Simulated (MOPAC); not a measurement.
# CH3F2IOSi (SMILES CO[Si](F)(F)I): PM6-D3H4(6 orbitals) (COSMO benzene, active occupied 3, ci CISDT, root 2)

What is the energy change on altering one bond length of CH3F2IOSi at PM6-D3H4(6 orbitals) (COSMO benzene, active occupied 3, ci CISDT, root 2)? 

Program for the calculation: MOPAC 23.2.5.

5 further runs of the same task are left out: 5 set aside as unsound or not needed.

## (1) The system as given

The species is CH3F2IOSi (9 atoms), meant as a singlet with charge 0. SMILES: `CO[Si](F)(F)I`. Geometry: a rough force-field guess. This is one conformer, not always the lowest.

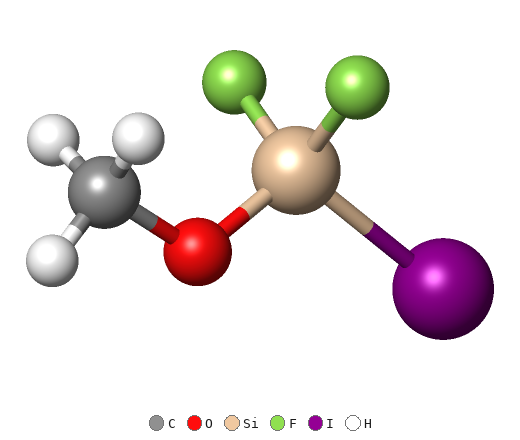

Viewed from a chosen angle; carbon grey, oxygen red, silicon light orange, fluorine green, iodine purple, hydrogen white.

## (2) The vertical excitations at PM6-D3H4(6 orbitals) (COSMO benzene, active occupied 3, ci CISDT, root 2)

calc.mop reads:

```
PM6-D3H4 ROOT=2 1SCF CISDT SINGLET C.I.=(6,3) EPS=2.27 MECI THREADS=1 AUX(PRECISION=6)
CH3F2IOSi, PM6-D3H4

C
O 1 r2
Si 2 r3 1 a3
F 3 r4 2 a4 1 d4
F 3 r5 4 a5 2 d5
I 3 r6 4 a6 5 d6
H 1 r7 2 a7 3 d7
H 1 r8 7 a8 2 d8
H 1 r9 8 a9 7 d9

r2 1.472617
r3 1.649210
a3 117.978140
r4 1.596597
a4 110.464320
d4 -56.917840
r5 1.636288
a5 105.466250
d5 -115.734510
r6 2.423901
a6 111.792730
d6 -119.465170
r7 1.099816
a7 107.696530
d7 62.506210
r8 1.058054
a8 110.006910
d8 -113.416790
r9 1.038553
a9 112.650410
d9 123.343170
```

On the command line:

```
$ mopac calc.mop
```

calc.out:

```text
MOPAC v23.2.5
PM6-D3H4 CALCULATION RESULTS

 *  PM6-D3H4   - CORRECT DISPERSION AND HYDROGEN BOND TERMS USING THE D3H4 METHOD
 *  CISDT      - C.I. USES 1, 2 AND 3 ELECTRON EXCITATIONS
 *  SINGLET    - SPIN STATE DEFINED AS A SINGLET
 *  C.I.=(N,M) - 3 DOUBLY FILLED LEVELS USED IN A C.I. INVOLVING 6 M.O.'S
 *  ROOT       - IN A C.I. CALCULATION, ROOT "2" TO BE OPTIMIZED.
 *  EPS=2.27   - USE COSMO IMPLICIT SOLVATION MODEL
 *  1SCF       - DO 1 SCF AND THEN STOP
 *  THREADS=1  - MULTI-THREADING NOT USED
 *  AUX        - OUTPUT AUXILIARY INFORMATION
 *  MECI       - M.E.C.I. WORKING TO BE PRINTED
PM6-D3H4 ROOT=2 1SCF CISDT SINGLET C.I.=(6,3) EPS=2.27 MECI THREADS=1 AUX(PRECISION=6) SYMMETRY
 CH3F2IOSi, PM6-D3H4

  ATOM    CHEMICAL      BOND LENGTH      BOND ANGLE     TWIST ANGLE
 NUMBER    SYMBOL       (ANGSTROMS)      (DEGREES)       (DEGREES)
   (I)                     NA:I           NB:NA:I       NC:NB:NA:I       NA    NB    NC
     1       C          0.00000000       0.0000000       0.0000000        0     0     0
     2       O          1.47261700  *    0.0000000       0.0000000        1     0     0
     3      Si          1.64921000  *  117.9781400  *    0.0000000        2     1     0
[... 5 lines of this table left out ...]
     9       H          1.03855300  *  112.6504100  *  123.3431700  *     1     8     7

          CARTESIAN COORDINATES

    NO.       ATOM           X           Y           Z

     1         C          0.0000      0.0000      0.0000
     2         O          1.4726      0.0000      0.0000
     3        Si          2.2463      1.4565      0.0000
[... 5 lines of this table left out ...]
     9         H         -0.3806      0.5053      0.8237

           Empirical Formula: C H3 O Si F2 I  =     9 atoms

      MOLECULAR POINT GROUP   :   Cs

 SINGLET STATE CALCULATION

      RHF CALCULATION, NO. OF DOUBLY OCCUPIED LEVELS = 19

 -------------------------------------------------------------------------------
 PM6-D3H4 ROOT=2 1SCF CISDT SINGLET C.I.=(6,3) EPS=2.27 MECI THREADS=1 AUX(PRECISION=6) SYMMETRY
 CH3F2IOSi, PM6-D3H4

     1SCF WAS SPECIFIED, SO BFGS WAS NOT USED
     SCF FIELD WAS ACHIEVED

                              PM6-D3H4 CALCULATION

          FINAL HEAT OF FORMATION =       -155.87553 KCAL/MOL =    -652.18321 KJ/MOL
          VAN DER WAALS AREA      =        145.51 SQUARE ANGSTROMS

          DIELECTRIC ENERGY       =         -0.09443 EV
          COSMO AREA              =        145.51 SQUARE ANGSTROMS
          COSMO VOLUME            =        141.04 CUBIC ANGSTROMS

          IONIZATION POTENTIAL    =         10.208928 EV          STATE:   1 SINGLET A"
          HOMO LUMO ENERGIES (EV) =        -10.209 -1.039
          NO. OF FILLED LEVELS    =         19
          MOLECULAR WEIGHT        =        224.0209         POINT GROUP:  Cs

          MOLECULAR DIMENSIONS (Angstroms)

            Atom       Atom       Distance
            H     8    I     6     5.39346
            F     4    F     5     2.57277
            F     5    I     6     2.20789

          SCF CALCULATIONS        =          2

          WALL-CLOCK TIME         =      0.281 SECONDS
          COMPUTATION TIME        =      0.282 SECONDS

  ATOM    CHEMICAL      BOND LENGTH      BOND ANGLE     TWIST ANGLE
 NUMBER    SYMBOL       (ANGSTROMS)      (DEGREES)       (DEGREES)
   (I)                     NA:I           NB:NA:I       NC:NB:NA:I       NA    NB    NC
     1       C          0.00000000       0.0000000       0.0000000        0     0     0
     2       O          1.47261700  *    0.0000000       0.0000000        1     0     0
     3      Si          1.64921000  *  117.9781400  *    0.0000000        2     1     0
[... 5 lines of this table left out ...]
     9       H          1.03855300  *  112.6504100  *  123.3431700  *     1     8     7

                             CARTESIAN COORDINATES

   1    C        0.000000000     0.000000000     0.000000000
   2    O        1.472617000     0.000000000     0.000000000
   3   Si        2.246318570     1.456461295     0.000000000
[... 5 lines of this table left out ...]
   9    H       -0.380560935     0.505272525     0.823690102

           Empirical Formula: C H3 O Si F2 I  =     9 atoms

      MOLECULAR POINT GROUP   :   Cs

                  EIGENVALUES
 -40.91867 -40.38086 -30.35895 -25.44000 -21.00224 -18.45666 -16.50114 -16.36986
 -16.26956 -16.11056 -15.60023 -15.56417 -15.27875 -15.13303 -12.68035 -12.03916
 -11.27912 -10.21461 -10.20893  -1.03867   0.03604   0.26374   0.53219   1.01914
   1.39333   1.81320   2.59213   3.72614   4.38325   5.01371   5.37210   5.77791
 110.63149 110.71974 110.72455 111.12662 111.12674

              NET ATOMIC CHARGES AND DIPOLE CONTRIBUTIONS

  ATOM NO.   TYPE          CHARGE      No. of ELECS.   s-Pop       p-Pop       d-Pop
    1          C          -0.132865        4.1329     1.08885     3.04402
    2          O          -0.439771        6.4398     1.74737     4.69240
    3         Si           0.402295        3.5977     1.31712     1.06147     1.21911
[... 5 lines of this table left out ...]
    9          H           0.145056        0.8549     0.85494
 DIPOLE           X         Y         Z       TOTAL
 POINT-CHG.     3.064    -2.266    -0.262     3.820
 HYBRID        -0.184     0.508     0.121     0.554
 SUM            2.880    -1.757    -0.142     3.377

          ATOMIC ORBITAL ELECTRON POPULATIONS

     Atom    s        px        py        pz      x^2-y^2     xz        z^2       yz        xy
[... 638 lines left out ...]
            207        0   1   1   0   0   1
         12.5377       1   0   1   1   0   0

            208        0   1   1   0   0   1
         14.8885       1   0   1   0   1   0

            209        0   1   1   0   0   1
         15.5141       1   0   1   0   0   1

            210        0   1   1   0   0   1
         23.3558       1   0   0   1   1   0

            211        0   1   1   0   0   1
         23.9391       1   0   0   1   0   1

            212        0   1   1   0   0   1
         26.9444       1   0   0   0   1   1

            213        0   1   1   0   0   1
         14.3538       0   1   1   1   0   0

            214        0   1   1   0   0   1
         15.8119       0   1   1   0   1   0

            215        0   1   1   0   0   1
         16.5383       0   1   1   0   0   1

            216        0   1   1   0   0   1
         23.5563       0   1   0   1   1   0

            217        0   1   1   0   0   1
         24.2405       0   1   0   1   0   1

            218        0   1   1   0   0   1
         26.3530       0   1   0   0   1   1

            219        0   1   1   0   0   1
         23.5039       0   0   1   1   1   0

            220        0   1   1   0   0   1
         24.2243       0   0   1   1   0   1

            221        0   1   1   0   0   1
         26.3228       0   0   1   0   1   1

            222        0   1   0   1   1   0
         12.3836       1   1   1   0   0   0

            223        0   1   0   1   1   0
         22.5274       1   1   0   1   0   0

            224        0   1   0   1   1   0
         26.0808       1   1   0   0   1   0

            225        0   1   0   1   1   0
         25.6037       1   1   0   0   0   1

            226        0   1   0   1   1   0
         20.8970       1   0   1   1   0   0

            227        0   1   0   1   1   0
         24.4364       1   0   1   0   1   0

            228        0   1   0   1   1   0
         23.9955       1   0   1   0   0   1

            229        0   1   0   1   1   0
         21.2498       0   1   1   1   0   0

            230        0   1   0   1   1   0
         23.8964       0   1   1   0   1   0

            231        0   1   0   1   1   0
         23.5563       0   1   1   0   0   1

            232        0   1   0   1   0   1
         12.4976       1   1   1   0   0   0

            233        0   1   0   1   0   1
         22.6072       1   1   0   1   0   0

            234        0   1   0   1   0   1
         25.6164       1   1   0   0   1   0

            235        0   1   0   1   0   1
         26.1715       1   1   0   0   0   1

            236        0   1   0   1   0   1
         20.9239       1   0   1   1   0   0

            237        0   1   0   1   0   1
         23.9190       1   0   1   0   1   0

            238        0   1   0   1   0   1
         24.5104       1   0   1   0   0   1

            239        0   1   0   1   0   1
         21.4460       0   1   1   1   0   0

            240        0   1   0   1   0   1
         23.5483       0   1   1   0   1   0

            241        0   1   0   1   0   1
         24.2405       0   1   1   0   0   1

            242        0   1   0   0   1   1
         14.1586       1   1   1   0   0   0

            243        0   1   0   0   1   1
         24.9125       1   1   0   1   0   0

            244        0   1   0   0   1   1
         28.5701       1   1   0   0   1   0

            245        0   1   0   0   1   1
         28.5810       1   1   0   0   0   1

            246        0   1   0   0   1   1
         23.2511       1   0   1   1   0   0

            247        0   1   0   0   1   1
         26.8947       1   0   1   0   1   0

            248        0   1   0   0   1   1
         26.9418       1   0   1   0   0   1

            249        0   1   0   0   1   1
         23.4542       0   1   1   1   0   0

            250        0   1   0   0   1   1
         26.2050       0   1   1   0   1   0

            251        0   1   0   0   1   1
         26.3530       0   1   1   0   0   1

            252        0   0   1   1   1   0
         12.3675       1   1   1   0   0   0

            253        0   0   1   1   1   0
         20.8607       1   1   0   1   0   0

            254        0   0   1   1   1   0
         24.4361       1   1   0   0   1   0

            255        0   0   1   1   1   0
         23.9059       1   1   0   0   0   1

            256        0   0   1   1   1   0
         22.5262       1   0   1   1   0   0

            257        0   0   1   1   1   0
         26.0875       1   0   1   0   1   0

            258        0   0   1   1   1   0
         25.5937       1   0   1   0   0   1

            259        0   0   1   1   1   0
         21.2284       0   1   1   1   0   0

            260        0   0   1   1   1   0
         23.8970       0   1   1   0   1   0

            261        0   0   1   1   1   0
         23.5039       0   1   1   0   0   1

            262        0   0   1   1   0   1
         12.5179       1   1   1   0   0   0

            263        0   0   1   1   0   1
         20.9768       1   1   0   1   0   0

            264        0   0   1   1   0   1
         24.0079       1   1   0   0   1   0

            265        0   0   1   1   0   1
         24.5101       1   1   0   0   0   1

            266        0   0   1   1   0   1
         22.5893       1   0   1   1   0   0

            267        0   0   1   1   0   1
         25.6064       1   0   1   0   1   0

            268        0   0   1   1   0   1
         26.1448       1   0   1   0   0   1

            269        0   0   1   1   0   1
         21.4608       0   1   1   1   0   0

            270        0   0   1   1   0   1
         23.5851       0   1   1   0   1   0

            271        0   0   1   1   0   1
         24.2243       0   1   1   0   0   1

            272        0   0   1   0   1   1
         14.1648       1   1   1   0   0   0

            273        0   0   1   0   1   1
         23.2679       1   1   0   1   0   0

            274        0   0   1   0   1   1
         26.9476       1   1   0   0   1   0

            275        0   0   1   0   1   1
         26.9055       1   1   0   0   0   1

            276        0   0   1   0   1   1
         24.9025       1   0   1   1   0   0

            277        0   0   1   0   1   1
         28.5680       1   0   1   0   1   0

            278        0   0   1   0   1   1
         28.5622       1   0   1   0   0   1

            279        0   0   1   0   1   1
         23.4550       0   1   1   1   0   0

            280        0   0   1   0   1   1
         26.2278       0   1   1   0   1   0

            281        0   0   1   0   1   1
         26.3228       0   1   1   0   0   1

            282        0   0   0   1   1   1
         22.5593       1   1   1   0   0   0

  STATE       ENERGY (EV)        Q.N.  SPIN   SYMMETRY              POLARIZATION
         ABSOLUTE     RELATIVE                                X           Y           Z

    1    -0.178726    0.000000     1   SINGLET     A'        0.0010      0.0452      0.0404
    2     3.355221    3.533946     1   TRIPLET     A"
    3     3.328917    3.507642     1   TRIPLET     A'
[... 278 lines of this table left out ...]
  282    32.082482   32.261208    14   SINGLET     A'        0.0001      0.0000      0.0000
           The "+" symbol indicates the root used.

 *                    *
 * JOB ENDED NORMALLY *
 *                    *

 TOTAL JOB TIME:             0.77 SECONDS

 == MOPAC DONE ==
```

Wall time 0.79 s (1 thread of Arm Neoverse N1, shared host).

The roots found:

```tsv
excited state	energy (eV)	label
1	3.534	triplet
2	3.508	triplet
3	4.068	singlet
4	4.042	singlet
5	4.635	triplet
6	5.196	triplet
7	5.255	triplet
8	5.287	singlet
9	5.298	singlet
10	5.343	triplet
11	5.407	singlet
12	5.363	triplet
13	5.385	singlet
14	6.137	triplet
15	6.177	singlet
16	6.359	triplet
17	6.442	singlet
18	6.658	singlet
19	9.115	triplet
20	9.576	triplet
```

[end of part 1 of 2]
